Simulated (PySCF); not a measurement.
**Geometry relaxation, with input and output: C₃H₉Ga**

C₃H₉Ga, computed with PBE0-D3(BJ)/def2-SVP geometry optimisation, gas phase (PySCF 2.14.0).

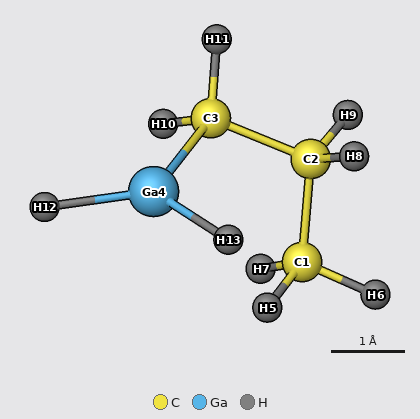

Figure 1. The starting structure (ball-and-stick view, seen at a tilt; atoms are numbered from 1 in the order of the input). Sticks mark near contacts. Bond lengths as drawn: C–C 1.50 to 1.52 Å, C–Ga 2.08 Å, C–H 1.08 to 1.12 Å and Ga–H 1.56 to 1.61 Å.

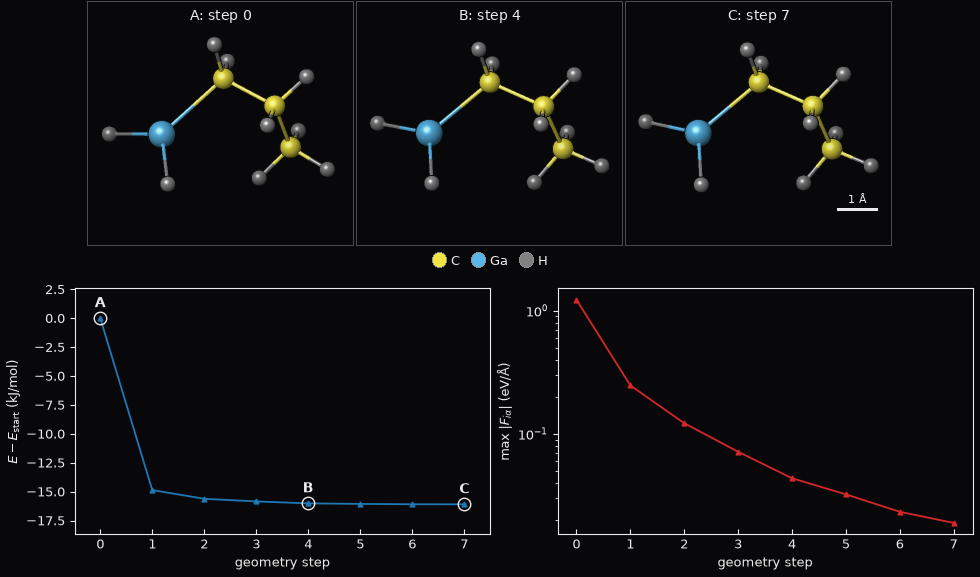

Figure 2. Frames of the relaxation (ball-and-stick view, seen at a tilt) above the curves, on which the letters mark them (steps are counted from 0).

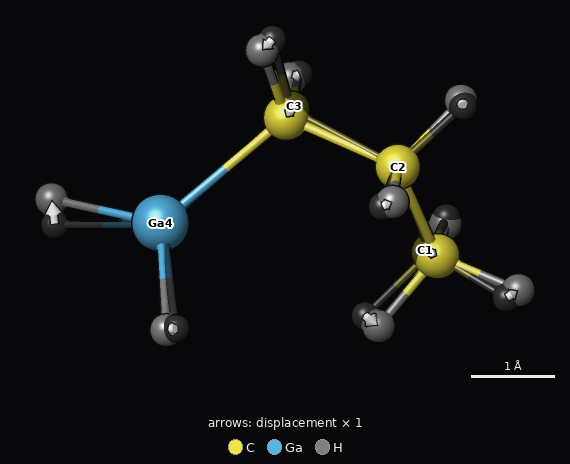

Figure 3. Start (faint) and end (solid) with the displacements as white arrows, at true length (ball-and-stick view, seen at a tilt). The two geometries are laid on each other by the best rigid fit. After 7 geometry steps the energy has fallen by 16.1 kJ/mol. Largest force component: 1.2 eV/Å at the start, 0.019 eV/Å at the end. H12 moves most after the best rigid fit: 0.31 Å. Largest moves by element: H 0.31 Å, C 0.12 Å, Ga 0.05 Å. Distances before and after: C3–Ga4 2.077 → 1.977 Å, Ga4–H13 1.609 → 1.579 Å, C1–H7 1.076 → 1.102 Å, C1–H6 1.122 → 1.101 Å. Among the angles that change: C2–C3–Ga4 108.6° → 115.2°, C3–Ga4–H12 127.6° → 121.1°, Ga4–C3–H11 110.2° → 105.3°. (Atoms are counted from 1 in the order of the input.)

The input and output of the run follow.

### Input file
```
{"job": {"xc": "PBE0", "basis": "def2-SVP", "d3": "d3bj", "grid": 1, "shake": 0.01, "kind": "geom"}, "charge": 0, "multiplicity": 1}
C     -1.258060     0.227570    -1.022140
C     -0.842450    -0.338060     0.304500
C      0.568210    -0.890710     0.209500
Ga     1.877700     0.687740    -0.115440
H     -0.581600     1.039050    -1.338160
H     -2.280140     0.685730    -0.958800
H     -1.270010    -0.513410    -1.801610
H     -0.853410     0.460900     1.064580
H     -1.538600    -1.111560     0.630510
H      0.656060    -1.633060    -0.576860
H      0.827780    -1.418360     1.157010
H      3.269950     0.639080    -0.814900
H      1.430400     2.148200     0.390230
```

The first line tells a small driver script what to run in PySCF; the rest is the geometry in Å.

Run as:
```bash
OMP_NUM_THREADS=1 python <driver script> task.json out
```

### Log
```
step   0  E = -2043.83239025  max force = 0.023934
step   1  E = -2043.83805107  max force = 0.004823
step   2  E = -2043.83833818  max force = 0.002381
step   3  E = -2043.83842520  max force = 0.001395
step   4  E = -2043.83848915  max force = 0.000851
step   5  E = -2043.83850729  max force = 0.000630
step   6  E = -2043.83851876  max force = 0.000456
step   7  E = -2043.83851997  max force = 0.000370
optimisation converged
```

### Trajectory as extended XYZ (Å, eV, eV/Å), 8 frames, from step=0 to step=7
```
13
Properties=species:S:1:pos:R:3:forces:R:3 step=0 energy=-55615.51213
C    -1.2581    0.2276   -1.0221   -1.2267   1.2307   0.4406
C    -0.8425   -0.3381    0.3045    0.6694   0.2048  -0.0540
C     0.5682   -0.8907    0.2095    0.8245   0.8630   0.8856
Ga    1.8777    0.6877   -0.1154   -0.8294  -0.4173   0.3785
H    -0.5816    1.0391   -1.3382    0.0875   0.0649  -0.0510
H    -2.2801    0.6857   -0.9588    0.5423  -0.2634  -0.1837
H    -1.2700   -0.5134   -1.8016   -0.0011  -0.6618  -0.6473
H    -0.8534    0.4609    1.0646   -0.1900  -0.0354   0.0690
H    -1.5386   -1.1116    0.6305   -0.3536  -0.2811   0.1326
H     0.6561   -1.6331   -0.5769    0.0943  -0.3828  -0.5050
H     0.8278   -1.4184    1.1570    0.1818   0.2352  -0.2877
H     3.2700    0.6391   -0.8149    0.2135  -0.1881  -0.1338
H     1.4304    2.1482    0.3902   -0.0127  -0.3686  -0.0438
13
Properties=species:S:1:pos:R:3:forces:R:3 step=1 energy=-55615.66617
C    -1.3213    0.2523   -1.0279   -0.1024   0.0364  -0.0189
C    -0.8424   -0.3256    0.2927    0.1857  -0.0235  -0.0919
C     0.6028   -0.8193    0.2171    0.0374   0.1258  -0.0951
Ga    1.9003    0.6684   -0.0758   -0.0534  -0.2480  -0.0352
H    -0.6913    1.1055   -1.3400    0.0078  -0.0205  -0.0194
H    -2.3531    0.6292   -0.9600   -0.0172  -0.0067  -0.0207
H    -1.2908   -0.4986   -1.8351    0.0225   0.0243   0.0225
H    -0.9169    0.4547    1.0669   -0.0860  -0.0065   0.1058
H    -1.5143   -1.1453    0.6030   -0.0264   0.0199   0.0089
H     0.7180   -1.5671   -0.5913    0.0186   0.0534   0.0874
H     0.8834   -1.3420    1.1502    0.0765   0.0316  -0.0083
H     3.2948    0.4498   -0.7819   -0.0137  -0.0339   0.0208
H     1.5372    2.1211    0.4105   -0.0495   0.0478   0.0440
13
Properties=species:S:1:pos:R:3:forces:R:3 step=2 energy=-55615.67398
C    -1.3326    0.2566   -1.0285   -0.0062   0.0245   0.0110
C    -0.8390   -0.3212    0.2894    0.0632  -0.0262  -0.0173
C     0.6099   -0.8065    0.2144   -0.1224   0.0530  -0.0547
Ga    1.9027    0.6575   -0.0777    0.0726   0.0256  -0.0182
H    -0.7154    1.1185   -1.3417    0.0033  -0.0063  -0.0063
H    -2.3712    0.6160   -0.9614    0.0067  -0.0162   0.0076
H    -1.2885   -0.4911   -1.8369    0.0086  -0.0024  -0.0022
H    -0.9311    0.4506    1.0736   -0.0190  -0.0313   0.0293
H    -1.5042   -1.1479    0.5952   -0.0210   0.0024   0.0025
H     0.7320   -1.5553   -0.5882   -0.0076  -0.0212   0.0217
H     0.9019   -1.3229    1.1473    0.0272   0.0164   0.0129
H     3.2989    0.4129   -0.7689    0.0025  -0.0075   0.0121
H     1.5430    2.1160    0.4117   -0.0078  -0.0107   0.0017
13
Properties=species:S:1:pos:R:3:forces:R:3 step=3 energy=-55615.67635
C    -1.3400    0.2586   -1.0270    0.0135   0.0203   0.0104
C    -0.8411   -0.3219    0.2877    0.0093  -0.0087   0.0083
C     0.6090   -0.7976    0.2106   -0.0718   0.0307  -0.0307
Ga    1.9129    0.6568   -0.0828    0.0323   0.0359   0.0031
H    -0.7314    1.1276   -1.3371   -0.0018  -0.0021   0.0054
H    -2.3827    0.6043   -0.9585   -0.0004  -0.0072   0.0028
H    -1.2858   -0.4850   -1.8384    0.0002  -0.0067  -0.0049
H    -0.9433    0.4408    1.0802    0.0061  -0.0177  -0.0002
H    -1.5022   -1.1544    0.5885   -0.0037  -0.0063  -0.0081
H     0.7325   -1.5515   -0.5860   -0.0077  -0.0333   0.0003
H     0.9067   -1.3081    1.1453    0.0195   0.0109   0.0134
H     3.3141    0.3953   -0.7568    0.0011  -0.0053   0.0089
H     1.5576    2.1182    0.4025    0.0032  -0.0105  -0.0086
13
Properties=species:S:1:pos:R:3:forces:R:3 step=4 energy=-55615.67809
C    -1.3487    0.2636   -1.0233    0.0175   0.0044  -0.0012
C    -0.8443   -0.3257    0.2849   -0.0438  -0.0007   0.0320
C     0.6074   -0.7875    0.2053    0.0152  -0.0051  -0.0127
Ga    1.9234    0.6584   -0.0898   -0.0201   0.0028   0.0106
H    -0.7514    1.1437   -1.3227   -0.0047   0.0043   0.0088
H    -2.3969    0.5915   -0.9525   -0.0027   0.0012  -0.0019
H    -1.2817   -0.4708   -1.8425   -0.0050  -0.0014  -0.0026
H    -0.9568    0.4240    1.0881    0.0164   0.0040  -0.0107
H    -1.4983   -1.1678    0.5760    0.0066  -0.0047  -0.0158
H     0.7338   -1.5517   -0.5816   -0.0028  -0.0126  -0.0023
H     0.9134   -1.2871    1.1444    0.0050   0.0055   0.0039
H     3.3313    0.3655   -0.7347    0.0086   0.0048   0.0046
H     1.5753    2.1269    0.3768    0.0096  -0.0027  -0.0127
13
Properties=species:S:1:pos:R:3:forces:R:3 step=5 energy=-55615.67858
C    -1.3511    0.2681   -1.0205    0.0110  -0.0003  -0.0057
C    -0.8463   -0.3289    0.2840   -0.0324   0.0036   0.0228
C     0.6067   -0.7863    0.2034    0.0312  -0.0171  -0.0016
Ga    1.9259    0.6567   -0.0945   -0.0259  -0.0073   0.0051
H    -0.7576    1.1535   -1.3111   -0.0041   0.0040   0.0057
H    -2.4011    0.5900   -0.9489   -0.0023   0.0024  -0.0019
H    -1.2797   -0.4596   -1.8454   -0.0029   0.0012  -0.0002
H    -0.9608    0.4154    1.0917    0.0122   0.0052  -0.0065
H    -1.4980   -1.1750    0.5687    0.0067  -0.0017  -0.0116
H     0.7349   -1.5562   -0.5780   -0.0050  -0.0005  -0.0012
H     0.9157   -1.2792    1.1454    0.0000   0.0008  -0.0012
H     3.3403    0.3549   -0.7210    0.0048   0.0028   0.0050
H     1.5776    2.1298    0.3544    0.0068   0.0069  -0.0087
13
Properties=species:S:1:pos:R:3:forces:R:3 step=6 energy=-55615.67890
C    -1.3515    0.2756   -1.0164   -0.0018  -0.0028  -0.0037
C    -0.8485   -0.3335    0.2833   -0.0029   0.0073   0.0007
C     0.6058   -0.7881    0.2019    0.0234  -0.0160   0.0160
Ga    1.9252    0.6535   -0.1004   -0.0155  -0.0080  -0.0018
H    -0.7614    1.1671   -1.2939   -0.0013   0.0018   0.0003
H    -2.4032    0.5922   -0.9443   -0.0008   0.0016  -0.0011
H    -1.2754   -0.4424   -1.8495    0.0014   0.0020   0.0017
H    -0.9632    0.4042    1.0967    0.0001   0.0015   0.0010
H    -1.4985   -1.1837    0.5585   -0.0005   0.0018  -0.0017
H     0.7354   -1.5639   -0.5736   -0.0041   0.0103  -0.0037
H     0.9172   -1.2735    1.1473   -0.0028  -0.0053  -0.0066
H     3.3488    0.3410   -0.7011    0.0029   0.0016   0.0042
H     1.5757    2.1347    0.3196    0.0019   0.0042  -0.0053
13
Properties=species:S:1:pos:R:3:forces:R:3 step=7 energy=-55615.67893
C    -1.3502    0.2801   -1.0144   -0.0048  -0.0013  -0.0008
C    -0.8492   -0.3350    0.2834    0.0117   0.0057  -0.0084
C     0.6052   -0.7909    0.2022    0.0056  -0.0062   0.0190
Ga    1.9239    0.6503   -0.1025   -0.0025  -0.0035  -0.0042
H    -0.7603    1.1736   -1.2860    0.0003   0.0002  -0.0018
H    -2.4022    0.5959   -0.9428    0.0007  -0.0003   0.0000
H    -1.2724   -0.4337   -1.8509    0.0024   0.0011   0.0007
H    -0.9634    0.4001    1.0992   -0.0040  -0.0012   0.0034
H    -1.5002   -1.1858    0.5540   -0.0030   0.0019   0.0038
H     0.7342   -1.5673   -0.5728   -0.0029   0.0090  -0.0059
H     0.9164   -1.2755    1.1479   -0.0023  -0.0072  -0.0071
H     3.3525    0.3361   -0.6907    0.0006  -0.0015   0.0039
H     1.5721    2.1353    0.3017   -0.0018   0.0033  -0.0026
```

### Results in brief

```tsv
quantity	value
outcome	converged
total energy	−2043.838520 hartree
dipole moment	0.90 D
point group	C1
hardware	1 CPU thread, shared host
wall time	47 s
peak memory	0.52 GiB
```

Hardware: one thread of Arm Neoverse V1. The machine was shared with other jobs.
